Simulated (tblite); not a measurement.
```xyz
15
charge 0, multiplicity 1
C    -3.2695    0.3516   -0.1552
C    -2.3457   -0.5659   -0.4295
C    -0.9288   -0.3354   -0.3477
O    -0.1291   -1.3733   -0.6644
C     1.1608   -1.0502   -0.5577
C     1.4300    0.2218   -0.1635
C     2.7989    0.7843    0.0338
P    -0.0872    1.1098    0.1027
H    -2.9884    1.3457    0.1517
H    -4.3203    0.1372   -0.2292
H    -2.6250   -1.5650   -0.7390
H     1.8582   -1.8336   -0.8000
H     3.1299    0.6237    1.0601
H     3.5103    0.3021   -0.6336
H     2.8014    1.8551   -0.1560
```

Work out the structure from the coordinates.

It has 15 atoms: 6 carbon, 7 hydrogen, 1 oxygen and 1 phosphorus (C6H7OP). SMILES: `C=Cc1occ(C)p1`. Independent rings (smallest set): 1 of 5 members, 1 of them aromatic. Among its groups: alkene. The point group is C1. Coordination: 5 C trigonal planar; 1 O bent; 1 C tetrahedral; 1 P bent.

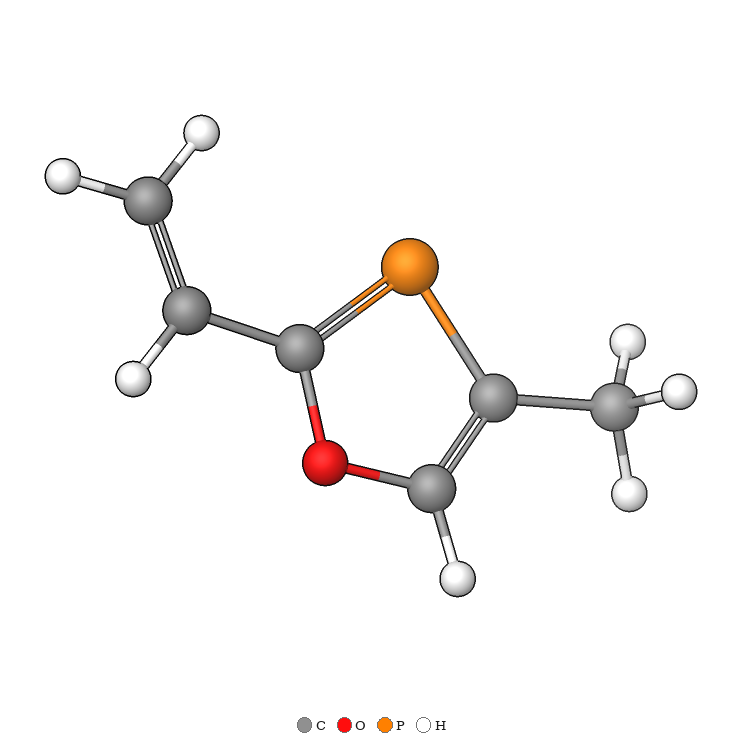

(Drawn from a calculation with tblite.)

The GFN2-xTB harmonic vibrations run behind this (15 atoms in its input) took 0.38 s of wall time on one thread of Arm Neoverse V2, with a peak memory of 0.18 GiB. The host was shared, so the time is rough.
